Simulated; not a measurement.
**CSF (doublet): inputs that go wrong at a displaced geometry (v2)**

1 input is run for CSF (doublet) as typed; the log has to tell whether the result can be used and what must change.

The runs use an electronic-structure code, Gaussian basis; the settings change from run to run.

26 further runs of the same task are left out: 11 that didn't finish, 15 set aside as unsound or not needed.

## (1) The system

The geometry is a PBE0/def2-TZVP stationary point (not a proven minimum) with its atoms shifted at random (size 0.100 Å).

3 atoms, charge 0, spin multiplicity 2.

Atoms are counted from 1 here; the program's logs count them from 0.

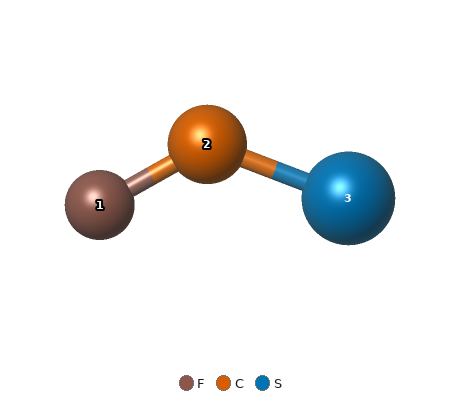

The structure; fluorine brown, carbon orange, sulfur blue; atoms are numbered from 1 in the order of the file.

## (2) Try 1

in.yaml reads:

```yaml
crystal:
  periodic: [false, false, false]
  atoms:
    - {symbol: F, position_ang: [0.076261, -0.155807, 1.545330]}
    - {symbol: C, position_ang: [-0.088613, 0.470318, 0.417958]}
    - {symbol: S, position_ang: [-0.011992, -0.083853, -1.072159]}
basis:
  gaussian: {orbitals: STO-3G, point_charges: [{charge: 0.50, position_ang: [3.953, 0.682, 0.223]}]}
correlation: {method: sc_nevpt2, electrons: valence, active_space: {window: {electrons: 3, orbitals: 3}}}
scf: {lower_state_search: full}
magnetization: {spin_polarized: true, initial_magnetization: 1}
```

Run with:

```
$ dft run in.yaml --threads 1 --pin off --events-out ev --progress --plain --max-ram 2393MiB
```

Output:

```text
Error: invalid value for `correlation.active_space`: it starts from restricted Hartree–Fock orbitals; set hamiltonian.xc: hf without magnetization.spin_polarized
```

Run time: 0.06 s. Hardware: 1 thread of AMD EPYC, shared host.

What is wrong: The run was refused. An active space is asked on unrestricted orbitals. Fix: drop spin_polarized: true.

## (3) Summary

```tsv
try	level	ended	cause	time
1	NEVPT2(3,3)/STO-3G	refused	an active space is asked on unrestricted orbitals	0.06 s
```

1 refused.
